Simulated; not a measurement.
# GeO (SMILES [O]=[Ge]) at revPBE/cc-pVTZ

What is the electronic atomisation energy of GeO at revPBE/cc-pVTZ? 

The calculation is run with an electronic-structure code.

34 further runs of the same task are left out: 34 set aside as unsound or not needed.

### 1 The structure to begin with

GeO: 2 atoms, total charge 0, spin state singlet. As SMILES, `[O]=[Ge]`. The shape is that of a PBE0-D4/def2-TZVP optimisation.

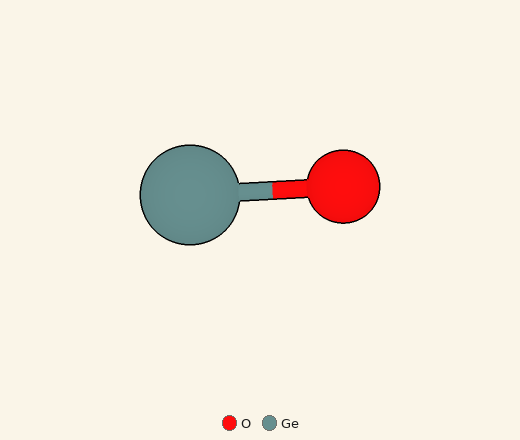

The structure, seen from a chosen angle (oxygen red, germanium teal).

### 2 The energy at revPBE/cc-pVTZ

job.yaml reads:

```yaml
crystal:
  periodic: [false, false, false]
  atoms:
    - symbol: O
      position_ang: [-0.000000, -0.000000, -0.023040]
    - symbol: Ge
      position_ang: [0.000000, 0.000000, 1.599530]
basis:
  gaussian: {orbitals: cc-pVTZ}
accuracy: high
hamiltonian: {xc: {name: revPBE}}
output: {orbitals: {seedname: orbitals}}
```

Started as:

```console
$ dft run job.yaml --threads 1 --pin off --max-ram 3480MiB --events-out events.jsonl --progress --plain --runs-dir runs
```

Standard output:

```text
Warning: RAYON_NUM_THREADS=1 ignored (pool sized by the plan → 1); use --threads N
Functional definition: revPBE
  name "revPBE"
  parameter kappa = 1.245
  parameter beta = 0.06672455060314922
  exchange = pbe_x(kappa = kappa, mu = beta*pi^2/3)
  correlation = pbe_c(beta = beta)
981 factors; integrals over basis functions are off by at most 4.4e-9 eV
mean field evaluation 1: about -58550.3735 eV, gradient 8.0e1 eV
mean field evaluation 2: about -58372.9063 eV, gradient 2.0e2 eV
mean field evaluation 4: about -58560.1927 eV, gradient 2.9e1 eV
mean field evaluation 8: about -58562.2275 eV, gradient 1.0e-1 eV
mean field evaluation 16: about -58562.2208 eV, gradient 4.6e-6 eV
mean field -58562.22075686 eV, -2152.1219179157 hartree, gradient 1.9e-8 eV, S^2 0.000000; 0 other end points of the search recorded, 0 dependent functions left out
reference -58562.22075974 eV, -2152.1219180216 hartree; 20, 20 occupied and 53, 53 virtual orbitals, 981 factors
Total energy: -58562.22075974 eV, -2152.1219180216 hartree
```

It took 2.2 s on 1 thread of Arm Neoverse V2, shared host; peak memory 0.12 GiB.

### 3 The Ge atom

input.yaml reads:

```yaml
crystal:
  periodic: [false, false, false]
  atoms:
    - {symbol: Ge, position_ang: [0.000000, 0.000000, 0.000000]}
basis:
  gaussian: {orbitals: cc-pVTZ}
magnetization: {spin_polarized: true, initial_magnetization: 2}
hamiltonian: {xc: {name: revPBE}}
accuracy: high
```

Run the same way, it converges to -2076.80033 Eh (log not shown).

### 4 The O atom

in.yaml reads:

```yaml
crystal:
  periodic: [false, false, false]
  atoms:
    - symbol: O
      position_ang: [0.000000, 0.000000, 0.000000]
basis:
  gaussian:
    orbitals: cc-pVTZ
accuracy: high
hamiltonian:
  xc: {name: revPBE}
magnetization:
  spin_polarized: true
  initial_magnetization: 2
```

Run the same way, it converges to -75.06625 Eh (log not shown).

### 5 Outcome

At revPBE/cc-pVTZ:

| quantity | value |
| --- | --- |
| molecule: total energy | -2152.12192 Eh |
| molecule: HOMO energy | -7.07 eV |
| molecule: LUMO energy | -2.71 eV |
| molecule: HOMO–LUMO gap | 4.35 eV |
| Ge atom: total energy | -2076.80033 Eh |
| Ge atom: ⟨S²⟩ | 2.002 |
| O atom: total energy | -75.06625 Eh |
| O atom: ⟨S²⟩ | 2.003 |
| electronic atomisation energy | 6.948 eV |

**Reading.** Taking the molecule apart into free atoms costs 6.95 eV (160 kcal/mol), before zero-point energy and without spin-orbit coupling.
